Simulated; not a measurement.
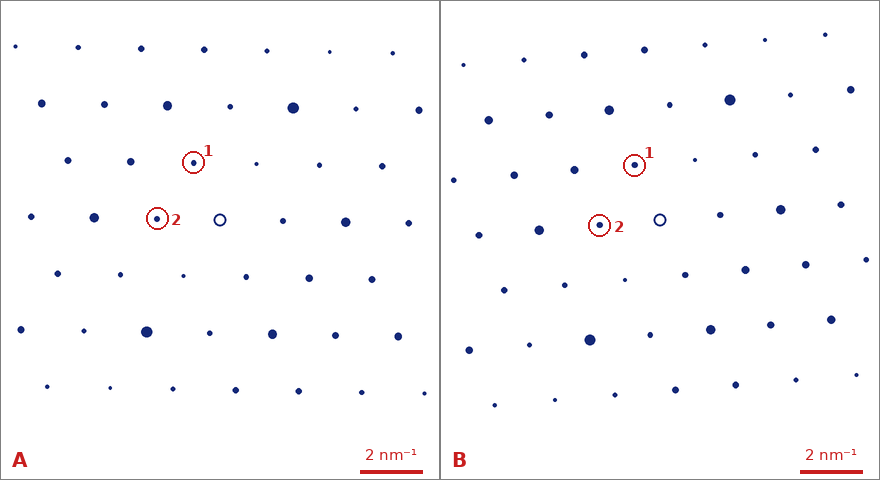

Kinematic electron diffraction patterns (120 kV, B = 0.5 Å², same scale) along [001] of the run's own cell, for the start and the end of one relaxation of Bi3S2 with DFT PBE, scalar-relativistic, plane waves, PAW. k mesh 6×6×6. The start is a generated model structure, and the relaxation ends in the nearest stationary point of its symmetry, not necessarily the ground state. Spot 1 is -1 0 0 and spot 2 is 0 -1 0 in both.

Start structure:

```yaml
crystal:
  lattice:
    - [4.44958, 2.56896, 2.27684]
    - [-4.44958, 2.56896, 2.27684]
    - [0.00000, -5.13793, 2.27684]
  atoms:
    - { symbol: Bi, position: [0.00000, 0.50000, 0.00000] }
    - { symbol: Bi, position: [0.00000, 0.00000, 0.50000] }
    - { symbol: Bi, position: [0.50000, 0.00000, 0.00000] }
    - { symbol: S, position: [0.68696, 0.68696, 0.68696] }
    - { symbol: S, position: [0.31304, 0.31304, 0.31304] }
```

Question: Which pattern belongs to the start structure, and which to the relaxed one?

Answer: B is the start: its cell gives d(1) = 5.112 Å, d(2) = 5.112 Å and an angle of 70.1°. A is the relaxed structure, with d(1) = 4.922 Å (-3.7 %), d(2) = 4.922 Å (-3.7 %) and 64.3°.

Question: What did the relaxation do to the structure and the energy?

Answer: The volume changed by -1.4 % to 30.80 Å³ an atom; with the mean shift removed, the atoms moved by up to 0.08 Å relative to the cell; the space group stayed R-3m (No. 166); the free energy fell by 35 meV an atom. Relaxed cell: a = 5.730 Å, b = 5.730 Å, c = 5.730 Å, α = 107.60°, β = 107.60°, γ = 107.60°.

Run time: the PBE cell relaxation behind this (5 atoms in its input) took 1.8 min of wall time on one thread of Arm Neoverse V2, with a peak memory of 0.46 GiB. Command: `dft run input.yaml --threads 1 --pin off --max-ram 2560MiB --backend cpu --events-out ev --progress --plain --runs-dir out`. The host was shared, and the program was a development build.
